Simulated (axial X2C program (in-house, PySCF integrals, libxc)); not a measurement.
**Run report: InPd, relativistic diatomic calculation**

- system: InPd, single determinant with Ω = 1/2.
- method: PBE0, two-component X2C with atomic mean-field Coulomb and Gaunt terms, In dyall-cv3z, Pd dyall-cv3z (cores contracted) (axial X2C program (in-house, PySCF integrals, libxc))

## The input
```
{"zs": [49, 46], "q": 0, "bas": ["dyall-cv3z", "dyall-cv3z"], "levels": ["PBE0", "HF", "BLYP"], "cc": true, "r0": 2.62, "thr": -1.0, "nmax": 90, "npts": 10, "nst": 2, "ntry": 6}
```

The line is the task of a batch: nuclear charges, charge, bases, the levels to run, a first guess of the distance and further settings. This report covers PBE0 with spin-orbit coupling. The log is that of the reference distance 2.495 Å, started from orbitals converged before.

Launched within a batch (the task file carries these settings):
```bash
python <driver script> task.json out
```

## Log
```
two-component X2C + atomic mean field  PBE0
basis functions 279  fitting functions 1322  grid points 5801
iter        total energy     max residual
   1     -10921.198554753     3.01e-05
   2     -10921.198554761     1.25e-05
converged
one-electron -15997.95128124  Coulomb 4910.46553739  exact exchange -75.30670602  xc functional -230.57293774  nuclear repulsion 478.06229796  atomic mean-field constant -5.89546511
```

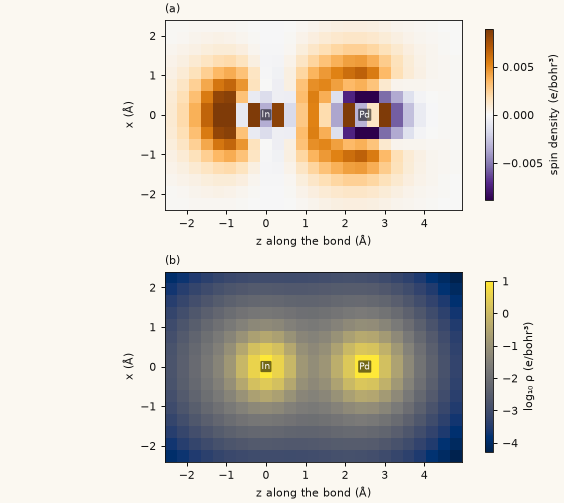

Figure 1. (a) spin density; (b) electron density on a logarithmic scale, in a plane that holds the axis, at 2.50 Å, on points 0.3 Å apart (one half computed, the other mirrored); the structure near the nuclei is finer than these points.

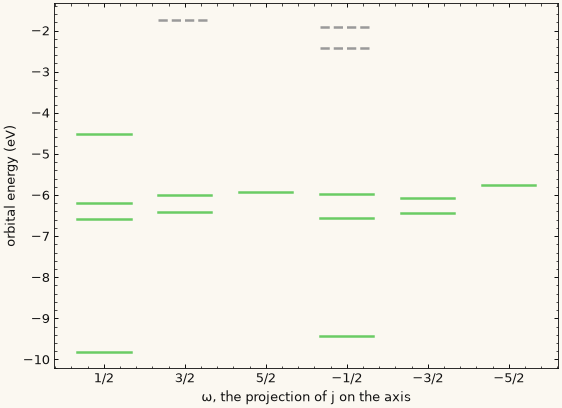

Figure 2. Orbital energies near the frontier at 2.50 Å, filled (solid) and empty (dashed). The highest filled spinor (1/2; 56 % In p, 36 % Pd s) lies at −4.52 eV, the lowest empty one (−1/2; 52 % In p, 39 % Pd s) at −2.43 eV.

## What the run reported

- outcome: not converged in a step after the SCF shown
- hardware: 1 thread of Arm Neoverse V1, 24 GiB of memory available, shared host
- wall time: 33 s
- peak memory: 0.95 GiB

## What went wrong

The SCF whose log is shown converged, but a later step did not. The run therefore gave no full result.
